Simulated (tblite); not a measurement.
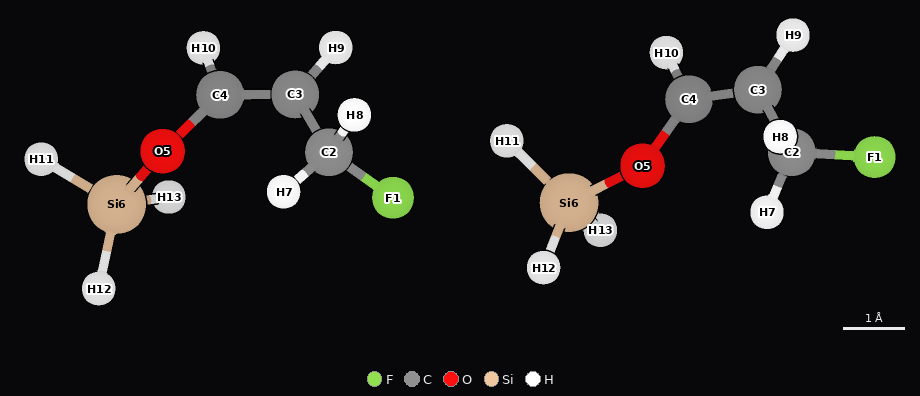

Two geometries of C$_{3}$H$_{7}$FOSi, drawn at one scale. One is the start of a relaxation, the other its converged end. The picture is a ball-and-stick view, seen at a tilt.

Theory: GFN2-xTB geometry optimisation, gas phase in tblite. 

> Which of the two is the end point?

The right one is the relaxed one. Over 101 geometry steps the energy falls by 52.9 kJ/mol. The atom that moves furthest after the best rigid fit is H7 (0.86 Å). By element the largest moves are H 0.86 Å, F 0.84 Å, O 0.61 Å, C 0.23 Å, Si 0.14 Å. Near-neighbour distances that change, for instance: O5–Si6 1.754 → 1.631 Å, C4–O5 1.393 → 1.344 Å, Si6–H11 1.490 → 1.464 Å, C4–H10 1.108 → 1.084 Å. Bond angles that change, for instance: C4–O5–Si6 113.5° → 132.5°, O5–Si6–H12 113.1° → 98.8°, H7–C2–H8 104.8° → 109.9°. Groups turn about O5–Si6 by about 45°, C4–O5 by about 40°, C2–C3 by about 25°. Cost: 0.82 s on 1 thread of Arm Neoverse N1, with other jobs on the host.
